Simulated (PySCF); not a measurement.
# C4H12BNSi: what the fields show

The calculation's input:

```
{"job": {"kind": "uv", "xc": "wB97X-D", "basis": "def2-SVPD", "nstates": 8, "ntriplets": 3}, "charge": 0, "multiplicity": 1}
Si     2.823965     0.118853    -0.436489
N      1.140817     0.197333    -0.750801
C      0.158537     0.754396     0.176790
B     -1.121296     1.080806    -0.710257
C     -2.191116    -0.018881    -0.366876
C     -1.449037    -1.061841     0.488659
C     -0.337907    -0.286949     1.200810
H      3.389074    -0.419276    -1.673073
H      3.240004    -0.732766     0.694044
H      3.244998     1.490559    -0.145962
H      0.730429    -0.514516    -1.334874
H      0.652519     1.585263     0.686600
H     -1.211425     1.931240    -1.501810
H     -2.714452    -0.478289    -1.206505
H     -2.970844     0.454787     0.239325
H     -1.008641    -1.818653    -0.164106
H     -2.107029    -1.572983     1.191948
H      0.470244    -0.935993     1.539025
H     -0.748643     0.236161     2.066092
```

Run with:

```sh
OMP_NUM_THREADS=1 python probes_run.py task.json out
```

Geometry: GFN2-xTB.

These are results of PySCF, wB97X-D/def2-SVPD, SCF density, gas phase, not measurements.

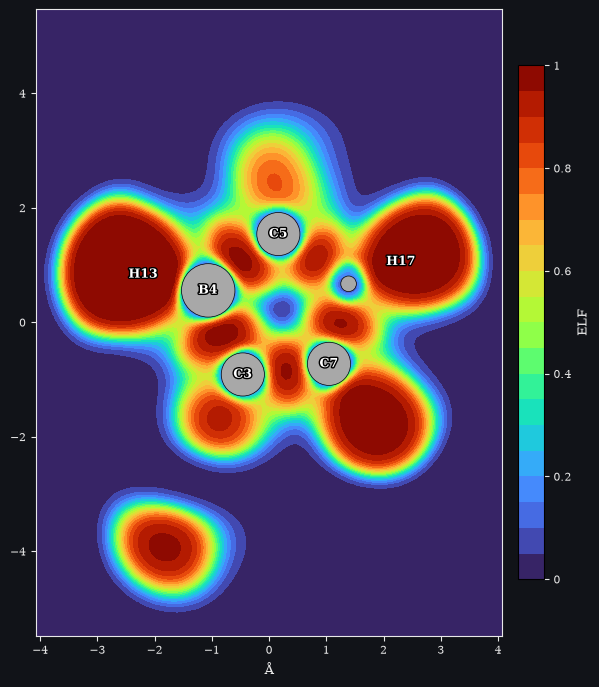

Figure 1. Electron localisation function on the plane of atoms C5, B4 and H13. Grey discs cover the atomic cores.

Question: Interpret the plot.

Answer:
- The section cuts through C, B and H sites.
- C–C (1.54 Å): the ELF peaks at about 0.95 between the atoms: a covalent bond.
- C–B (1.57 Å): the ELF peaks at about 1 between the atoms; localised, covalent bonding.
- B–H (1.17 Å): the ELF climbs to about 1 towards the hydrogen, as it does in any bond to H (an ordinary covalent bond to hydrogen).

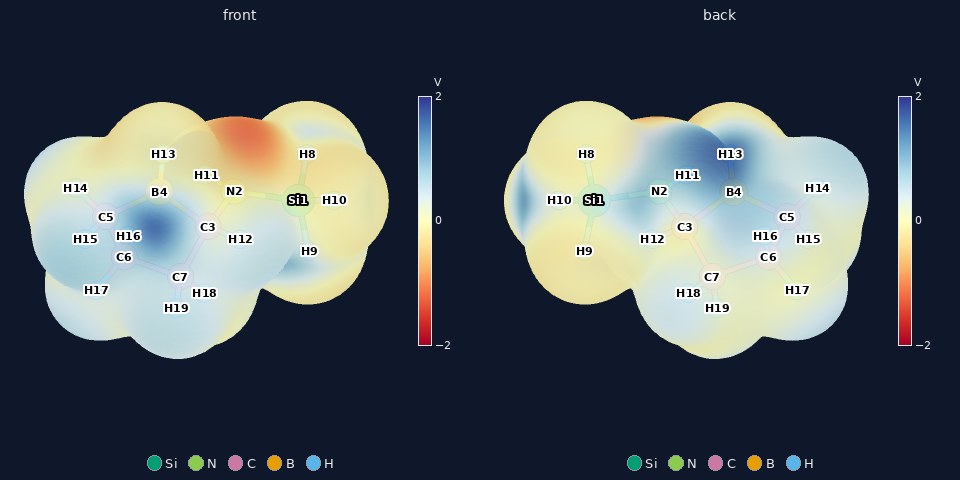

Figure 2. The molecular electrostatic potential painted on the density surface at 0.002 e/bohr³, seen from the front and from behind; the colour scale runs from red (negative) to blue (positive).

Question: Describe the electrostatic potential map.

Answer: The most negative region (about −1.1 V, or −25 kcal/mol for a unit charge) lies over N2, the most positive (about +1.7 V, or +39 kcal/mol for a unit charge) over B4 and H11. N2 is a likely acceptor of a hydrogen bond.

Run time: the TDDFT wB97X-D/def2-SVPD run behind this (19 atoms in its input) took 1.9 min of wall time on one thread of Arm Neoverse N1, with a peak memory of 1.1 GiB. The host was shared, so the time is rough.
